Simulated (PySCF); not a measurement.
**MoO3 (molybdenum trioxide): levels of theory compared**

Aim: a comparison of 6 runs (B3LYP/def2-SVPD, BHLYP/def2-SVPD, BLYP/def2-SVPD, CAM-B3LYP/def2-SVPD, M06-2X/def2-SVPD, r2SCAN/def2-SVPD) of MoO3 (molybdenum trioxide). 

The results are computed with PySCF 2.14.0.

1 further run of the same task is left out (set aside as unsound or not needed). Runs told in other sessions of the task aren't counted.

## Step 1: The molecule

The species is MoO3 (4 atoms), meant as a singlet with charge 0. As SMILES, `[O]=[Mo](=[O])=[O]`. The coordinates come from a PBE0-D4/def2-TZVP relaxation.

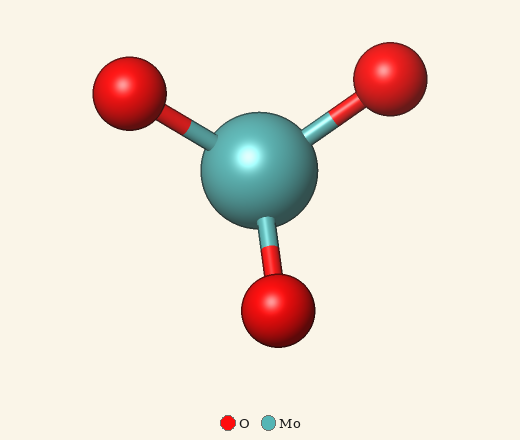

Viewed from a chosen angle; oxygen red, molybdenum teal.

## Step 2: The energy at B3LYP/def2-SVPD (core potential) (run 1)

File mol.xyz:

```xyz
4

O     -0.968000    -0.149800     1.262500
Mo    -0.138100    -0.336500    -0.200300
O      1.507000    -0.607600     0.088800
O     -0.345200     1.033600    -1.171400
```

File input.py:

```python
from pyscf import gto, dft

mol = gto.M(
    atom='mol.xyz',
    verbose=3,
    ecp={'Mo': 'def2-svp'},
    basis='def2-svpd',
    max_memory=1860,
)

mf = dft.RKS(mol)
mf.xc = 'b3lyp'
mf.grids.level = 5
mf.conv_tol = 1e-10
mf.kernel()
if not mf.converged:
    mf = mf.newton().run(mf.mo_coeff, mf.mo_occ)

e_final = mf.e_tot
print('E = %.10f Eh' % e_final)
```

Command:

```console
$ OMP_NUM_THREADS=1 python input.py
```

The program printed:

```text
converged SCF energy = -293.784699752987
E = -293.7846997530 Eh
```

Wall time 16 s (1 thread of Arm Neoverse V2, shared host); peak memory 0.52 GiB.

## Step 3: A single-point energy at BHLYP/def2-SVPD (core potential) (run 2)

File start.xyz:

```xyz
4

O     -0.968000    -0.149800     1.262500
Mo    -0.138100    -0.336500    -0.200300
O      1.507000    -0.607600     0.088800
O     -0.345200     1.033600    -1.171400
```

File input.py:

```python
from pyscf import gto, dft

mol = gto.M(
    atom='start.xyz',
    ecp={'Mo': 'def2-svp'},
    basis='def2-svpd',
    spin=0,
    verbose=3,
    charge=0,
    max_memory=1860,
)

calc0 = dft.RKS(mol, xc='bhandhlyp')
calc0.conv_tol = 1e-10
calc0.grids.level = 5
calc0.kernel()
if not calc0.converged:
    calc0 = calc0.newton().run(calc0.mo_coeff, calc0.mo_occ)

etot = calc0.e_tot
print('Final energy', etot)
```

Command:

```console
$ OMP_NUM_THREADS=1 python input.py
```

The program printed:

```text
converged SCF energy = -293.480652357133
Final energy -293.4806523571333
```

Run time: 18 s. Hardware: 1 thread of Arm Neoverse V2, shared host; peak memory 0.52 GiB.

Runs 3 to 4 aren't shown in full; the table further down has their settings and results.

## Step 4: The energy at M06-2X/def2-SVPD (core potential) (run 5)

File calc.py:

```python
from pyscf import gto, dft

mol = gto.Mole()
mol.atom = 'O -0.968000 -0.149800 1.262500; Mo -0.138100 -0.336500 -0.200300; O 1.507000 -0.607600 0.088800; O -0.345200 1.033600 -1.171400'
mol.charge = 0
mol.verbose = 4
mol.basis = 'def2-svpd'
mol.ecp = {'Mo': 'def2-svp'}
mol.max_memory = 1860
mol.build()

mf = dft.RKS(mol)
mf.xc = 'm06-2x'
mf.grids.level = 5
mf.conv_tol = 1e-10
mf.kernel()
if not mf.converged:
    mf = mf.newton().run(mf.mo_coeff, mf.mo_occ)

energy = mf.e_tot
print(f'total energy: {energy:.8f} hartree')
```

Command:

```console
$ OMP_NUM_THREADS=1 python calc.py
```

The program printed:

```text
PySCF version 2.14.0

[... 83 lines left out ...]
converged SCF energy = -293.523047099649
total energy: -293.52304710 hartree
```

Run time: 38 s. Hardware: 1 thread of Arm Neoverse V2, shared host; peak memory 0.55 GiB.

## Step 5: A single-point energy at r2SCAN/def2-SVPD (core potential) (run 6)

File job.py:

```python
from pyscf import gto, dft

system = gto.M(
    atom='O -0.968000 -0.149800 1.262500; Mo -0.138100 -0.336500 -0.200300; O 1.507000 -0.607600 0.088800; O -0.345200 1.033600 -1.171400',
    max_memory=1860,
    ecp={'Mo': 'def2-svp'},
    verbose=3,
    basis='def2-svpd',
    spin=0,
    charge=0,
)

myscf = dft.RKS(system, xc='r2scan')
myscf.grids.level = 5
myscf.conv_tol = 1e-10
myscf.kernel()
if not myscf.converged:
    myscf = myscf.newton().run(myscf.mo_coeff, myscf.mo_occ)

e_tot = myscf.e_tot
print('E = %.10f Eh' % e_tot)
```

Command:

```console
$ OMP_NUM_THREADS=1 python job.py
```

The program printed:

```text
converged SCF energy = -293.713037561426
E = -293.7130375614 Eh
```

Wall time 33 s (1 thread of Arm Neoverse V2, shared host); peak memory 0.55 GiB.

## Step 6: Overview of the runs

| run | level | energy (Eh) | dipole moment (D) | HOMO energy (eV) | LUMO energy (eV) | wall time |
| --- | --- | --- | --- | --- | --- | --- |
| 1 | B3LYP/def2-SVPD (core potential) | -293.784700 | 4.91 | -8.96 | -5.18 | 16 s |
| 2 | BHLYP/def2-SVPD (core potential) | -293.480652 | 5.20 | -10.84 | -4.27 | 18 s |
| 3 | BLYP/def2-SVPD (core potential) | -293.765196 | 4.69 | -7.49 | -5.56 | 15 s |
| 4 | CAM-B3LYP/def2-SVPD (core potential) | -293.632755 | 5.04 | -10.67 | -4.00 | 27 s |
| 5 | M06-2X/def2-SVPD (core potential) | -293.523047 | 5.04 | -10.84 | -4.15 | 38 s |
| 6 | r2SCAN/def2-SVPD (core potential) | -293.713038 | 4.86 | -7.94 | -5.30 | 33 s |

## Step 7: Summary of results

| quantity | value |
| --- | --- |
| run 6: total energy | -293.71304 Eh |
| run 6: dipole moment | 4.86 D |
| run 6: HOMO energy | -7.94 eV |
| run 6: LUMO energy | -5.30 eV |
| run 6: HOMO–LUMO gap | 2.64 eV |

The dipole moment (its size) runs from 4.69 D (BLYP/def2-SVPD) to 5.20 D (BHLYP/def2-SVPD). The HOMO–LUMO gap runs from 1.93 eV (BLYP/def2-SVPD) to 6.70 eV (M06-2X/def2-SVPD). Totals of different functionals can't be ranked against each other. All runs together took 2.4 min, the longest 38 s.
